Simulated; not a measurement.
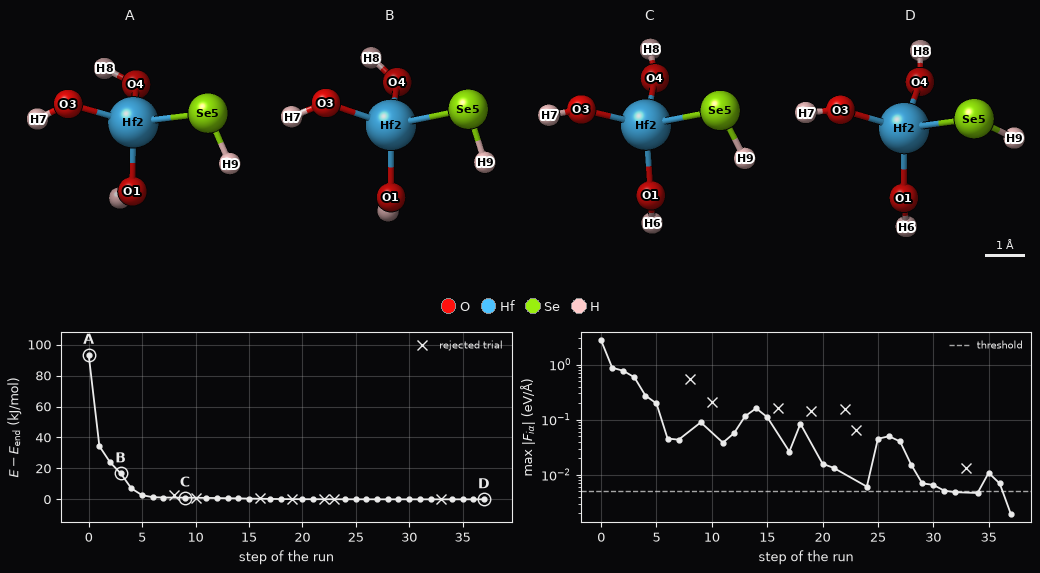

Frames of a relaxation of HfH4SeO3, marked on the history of the run. The picture is a ball-and-stick view, seen at a tilt.

The start comes from GFN2-xTB.

These are results of RKS PBE0-D4/def2-TZVP, not measurements. Set-up: force threshold 0.005 eV/Å; at most 150 steps.

### Describe the path.

Over 30 accepted moves (37 points after the start) the energy falls by 93.4 kJ/mol. Largest force component: 2.7 eV/Å at the start, 0.002 eV/Å at the end. The line search rejected the trial steps at points 8, 10, 16, 19, 22, 23, 33 of the run, counted from 0. The forces were under the threshold at step 32 (counted from 0), but the run went on from there. H8 moves most after the best rigid fit: 1.06 Å. Largest moves by element: H 1.06 Å, Se 0.44 Å, O 0.38 Å, Hf 0.32 Å. Among the contacts that change: Hf2–Se5 2.458 → 2.617 Å, Hf2–O4 1.863 → 1.919 Å, Hf2–O3 1.863 → 1.915 Å, Se5–H9 1.436 → 1.472 Å. Among the angles between lasting bonds that change: Hf2–O1–H6 116.4° → 161.1°, Hf2–O4–H8 117.0° → 158.5°, Hf2–O3–H7 120.0° → 159.7°. Among other motions, groups turn about Hf2–Se5 by about 45°. The run took 3.2 min on 4 threads of Arm Neoverse V2 (shared host). From step 0 to 3: H6 moves most (0.40 Å), energy −76.6 kJ/mol. From step 3 to 9: H8 moves most (0.60 Å), energy −15.7 kJ/mol. From step 9 to 37: H9 moves most (0.68 Å), energy −1.08 kJ/mol.

| step | E − E(0), kJ/mol | largest force component, eV/Å | note |
| --- | --- | --- | --- |
| 0 | 0.00 | 2.7403 |  |
| 1 | -59.01 | 0.8759 |  |
| 2 | -69.42 | 0.7710 |  |
| 3 | -76.65 | 0.5879 |  |
| 4 | -86.35 | 0.2742 |  |
| 5 | -90.71 | 0.1968 |  |
| 6 | -91.98 | 0.0456 |  |
| 7 | -92.21 | 0.0434 |  |
| 8 | -90.41 | 0.5387 | rejected |
| 9 | -92.31 | 0.0896 |  |
| 10 | -92.22 | 0.2099 | rejected |
| 11 | -92.45 | 0.0383 |  |
| 13 | -92.67 | 0.1155 |  |
| 14 | -92.75 | 0.1610 |  |
| 16 | -92.73 | 0.1651 | rejected |
| 17 | -93.10 | 0.0264 |  |
| 19 | -93.16 | 0.1427 | rejected |
| 20 | -93.29 | 0.0159 |  |
| 21 | -93.31 | 0.0134 |  |
| 23 | -93.30 | 0.0664 | rejected |
| 24 | -93.33 | 0.0061 |  |
| 26 | -93.36 | 0.0501 |  |
| 27 | -93.37 | 0.0403 |  |
| 28 | -93.38 | 0.0154 |  |
| 30 | -93.38 | 0.0066 |  |
| 31 | -93.38 | 0.0052 |  |
| 33 | -93.38 | 0.0130 | rejected |
| 34 | -93.39 | 0.0047 |  |
| 36 | -93.39 | 0.0070 |  |
| 37 | -93.39 | 0.0020 |  |
